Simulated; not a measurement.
# Layer-resolved density of states of two layers of 1T-SrCl₂

The density of states of two layers of 1T-SrCl₂, projected onto the atoms of each layer (LDA, 18 × 18 k-points in the plane). Symbols along the top name the layers, the dashed line is the valence edge. The brightest or darkest 1 % of values share one colour.

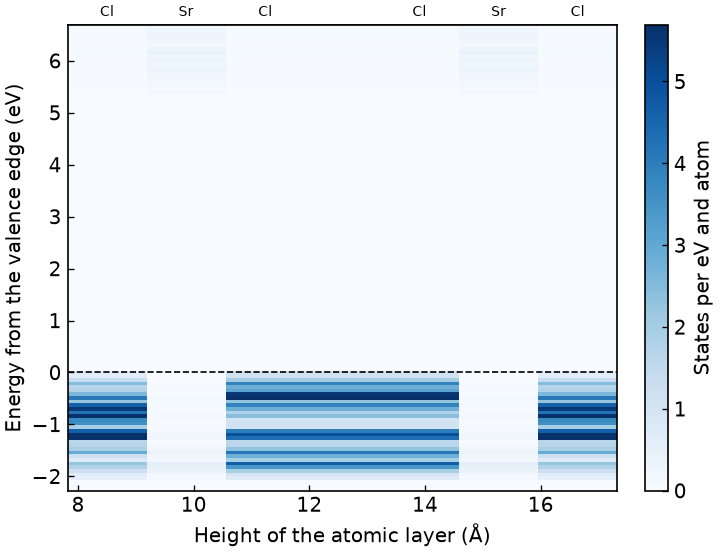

On this mesh of k-points the gap is 5.33 eV, and no layer has states in it. In the top 1 eV of the valence band the Cl layers at 8.5 and 16.6 Å have the most states per atom (3.01 per eV), in the lowest 1 eV of the conduction band the Sr layers at 9.9 and 15.3 Å (0.22). Whether such a sheet can be made isn't tested here.

Unless a measurement is named, the values are calculated.

Cost of the run (SCF and DOS, LDA, SrCl2, 6 atoms, k-mesh 18×18×1, cutoff 420 eV): 12 s of wall time on 2 threads of AMD EPYC 9R45 (Zen 5), shared host.
